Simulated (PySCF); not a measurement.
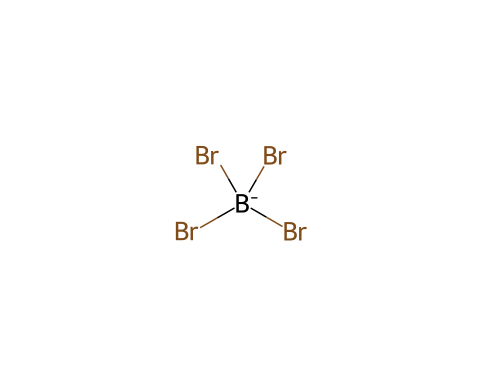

Skeletal drawing of a molecule. Charge −1, singlet.

Question: Transcribe the drawing into SMILES.

Answer: Br[B-](Br)(Br)Br

Question: Give the formula, hydrogens included.

Answer: BBr4, charge -1.

Question: An optimisation with PBE0-D3(BJ)/def2-SVP gave a structure of which point group?

Answer: Td.

More results for the same structure follow; atom numbers are the same in all pictures, views and colours differ. The geometry was computed by an optimisation with PBE0-D3(BJ)/def2-SVP. No frequency run is at hand to confirm it as a minimum.

**Electronic properties**

No frequency run is at hand to confirm it as a minimum. Properties computed with WP04/pcSseg-1 in chloroform (IEF-PCM) (PySCF 2.14.0).

Question: What is the HOMO energy (Kohn–Sham orbital)?

Answer: −7.48 eV.

Question: What is the LUMO energy (Kohn–Sham orbital)?

Answer: −0.57 eV.

**Quadrupole coupling**

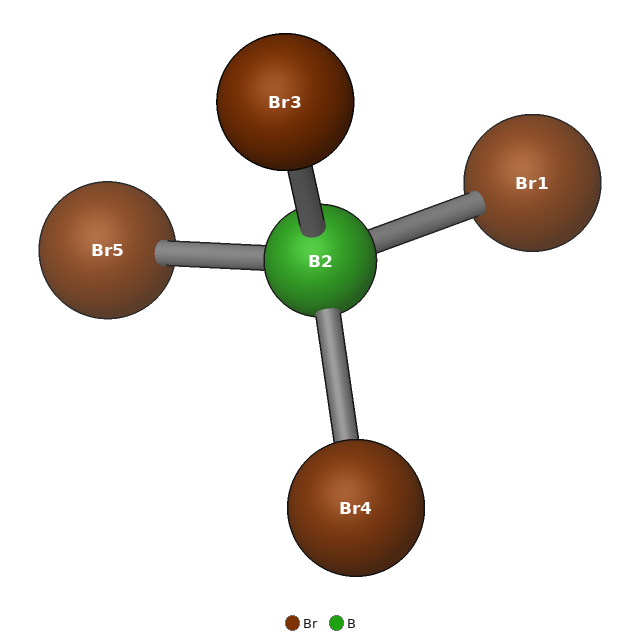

No frequency run is at hand to confirm it as a minimum. Electric field gradients from the ground-state density, PBE0/pcSseg-1 in chloroform (IEF-PCM) (PySCF 2.14.0), non-relativistic apart from any core potentials.

Give the largest field-gradient component, the quadrupole coupling constant and the asymmetry for 79Br at Br1 (Q = 313 mb).

| atom | V_zz (a.u.) | e²qQ/h (MHz) | η |
| --- | --- | --- | --- |
| Br1 | 5.029 | 369.9 | 0.00 |

**Charges**

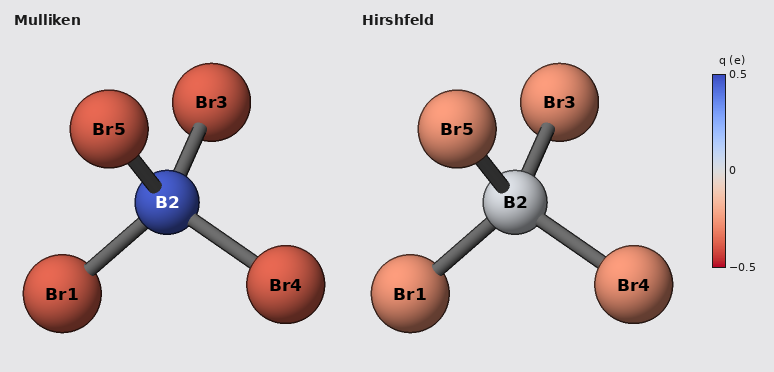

Atomic charges of one calculation by 2 schemes, on one colour scale. No frequency run is at hand to confirm it as a minimum. Level of theory: PBE0/pcSseg-1 in chloroform (IEF-PCM) (PySCF 2.14.0).

Question: Which scheme gives the most polar picture (largest mean size of the charges)?

Answer: The Mulliken charges are the largest in size here.

List the charges (e), one line for each set of equivalent atoms.

```csv
atom,Mulliken,Hirshfeld
"Br1, Br3, Br4…",−0.36,−0.25
B2,0.46,0.02
```

Mulliken values depend strongly on the basis set and can even reverse the polarity of a bond.

Wall times with 5 atoms in the input: WP04/pcSseg-1 NMR shielding, 43 s; PBE0/pcSseg-1 NMR shielding, 46 s; PBE0-D3(BJ)/def2-SVP geometry optimisation, 77 s. They ran on one thread (processor not recorded). The times give a sense of scale, and aren't a controlled comparison.
